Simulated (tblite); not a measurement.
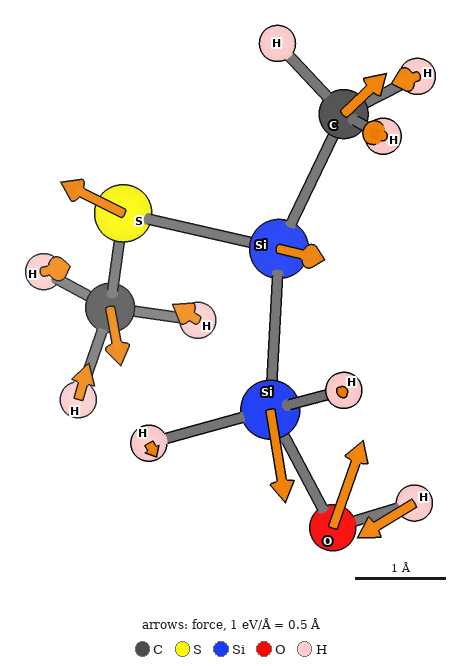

Starting geometry of C$_{2}$H$_{9}$OSSi$_{2}$ (multiplicity 2) with the computed forces as orange arrows. Style: ball-and-stick. Shown from a free direction.

Level of theory: GFN2-xTB geometry optimisation, gas phase (tblite). 

> What follows when this structure is relaxed?

It isn't relaxed: the largest force vector, on a Si atom, is 2.18 eV/Å. The final displacements have little in common with the starting forces (cosine between the two patterns 0.18). An H atom moves most after the best rigid fit: 0.92 Å. Largest moves by element: H 0.92 Å, S 0.64 Å, O 0.60 Å, C 0.42 Å, Si 0.37 Å. Some distances before and after: Si–Si 2.210 → 2.309 Å, O–Si 1.713 → 1.633 Å, S–Si 2.108 → 2.187 Å, H–O 0.992 → 0.952 Å. Bond angles that change, for instance: Si–O–H 107.5° → 123.1°, C–S–Si 113.1° → 99.1°, S–Si–C 114.1° → 101.8°. Among other motions, groups turn about C–Si by about 50°, S–Si by about 30°, C–S by about 30°. Over 135 geometry steps the energy falls by 0.697 eV. Cost: 1 s on 1 thread of Arm Neoverse V1 (shared host).
